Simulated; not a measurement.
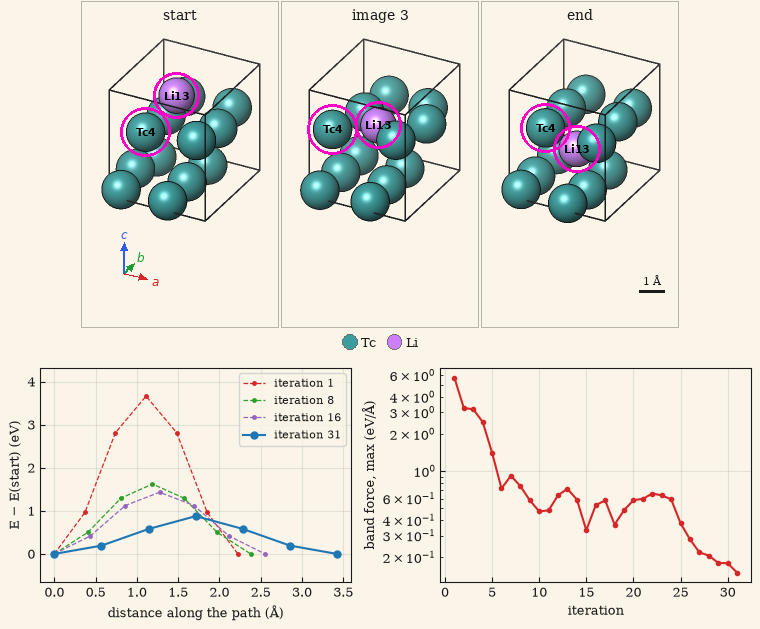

A nudged-elastic-band calculation for Tc with an interstitial Li (13 atoms in the cell). Images are numbered from 0 (start) to 6 (end). The plot follows the band through its iterations. A spheres-only model of the simulation cell (origin moved), seen slightly off an axis. The atoms that move most are ringed.

These are results of DFT PBE-D3(BJ), scalar-relativistic, plane waves, PAW, not measurements. Settings: plane-wave cutoff 600 eV; k-point mesh 4 × 3 × 4; Gaussian smearing 0.15 eV; 5 movable images; climbing image; force threshold 0.03 eV/Å; iteration limit 31; optimiser FIRE; starting path by straight interpolation.

### Judge this run.

The result isn't final. The band hadn't converged when the run stopped after 31 iterations. The largest component of the band force went from 5.8 to 0.15 eV/Å. The barrier read from it is provisional, though the highest image hardly moved in the last two iterations. The first iteration put the highest image at 3.66 eV. The barrier is about 0.88 eV in both directions, with image 3 at the top; the ends have the same energy.

Limits of the set-up: the periodic images lie only 4.4 Å apart, so the values are limited by the cell's size.

Run time: the PBE-D3(BJ) path search behind this (13 atoms in its input) lasted 45 min of wall time on 4 threads of Intel Xeon Platinum 8259CL (Skylake/Cascade Lake), with a peak memory of 3.3 GiB. Command: `dft run input.yaml --threads 4 --pin off --max-ram 10240MiB --backend cpu --events-out ev --progress --plain --runs-dir out`. The host was shared with other jobs. The program was a development build.
